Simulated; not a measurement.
# F-SiSi-F chair monolayer: how its atoms lie

F-SiSi-F chair monolayer; a = 3.922 Å in the plane. This is the relaxed structure, by r²SCAN with D4 dispersion.

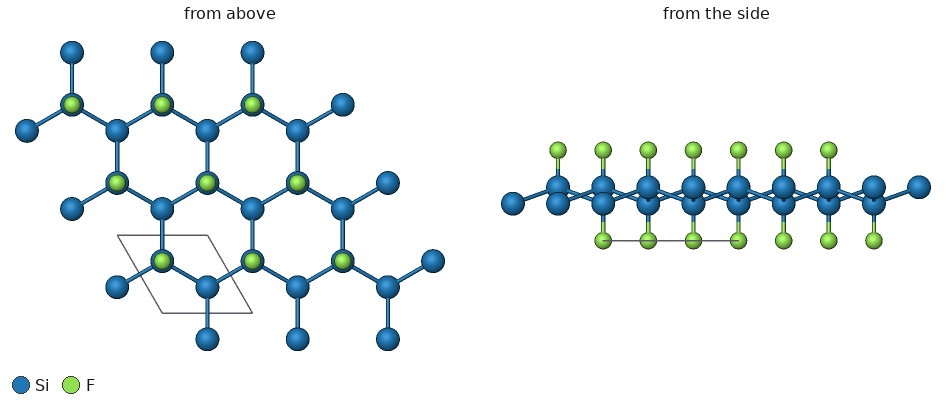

From bottom to top the planes hold F, Si, Si, F, and the layer measures 3.93 Å from the lowest to the highest nuclei. Each Si has three Si and one F neighbours, 1.61–2.37 Å away, at the corners of a distorted tetrahedron.

The run (cell relaxation, r2SCAN-D4, SiF, 4 atoms, k-mesh 12×12×1, cutoff 500 eV) took 36 s on 4 threads of Intel Xeon Platinum 8488C (Sapphire Rapids), shared host.
